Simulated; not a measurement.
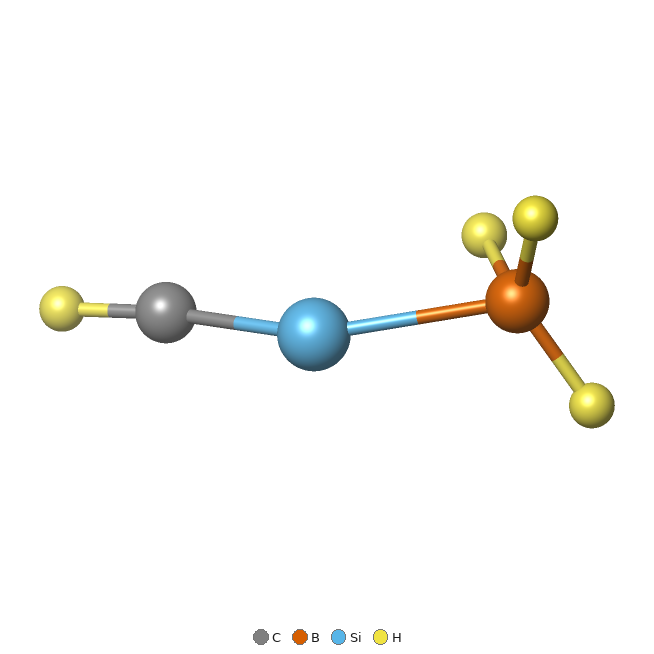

Charge 0, doublet. The geometry was computed by an optimisation with PBE0-D4/def2-TZVP. No frequency run is at hand to confirm it as a minimum. Level of theory: UKS PBE0-D4/def2-TZVPP.

What does the calculation give?

The species is CH₄BSi.
- HOMO energy (Kohn–Sham orbital): −6.99 eV
- ⟨S²⟩ of the determinant: 0.764
- dispersion correction: −9.4 kJ/mol

The PBE0-D4/def2-TZVPP run behind this (7 atoms in its input) needed 5.5 s of wall time on 2 threads of Arm Neoverse V2. The host was shared, and the program was a development build.
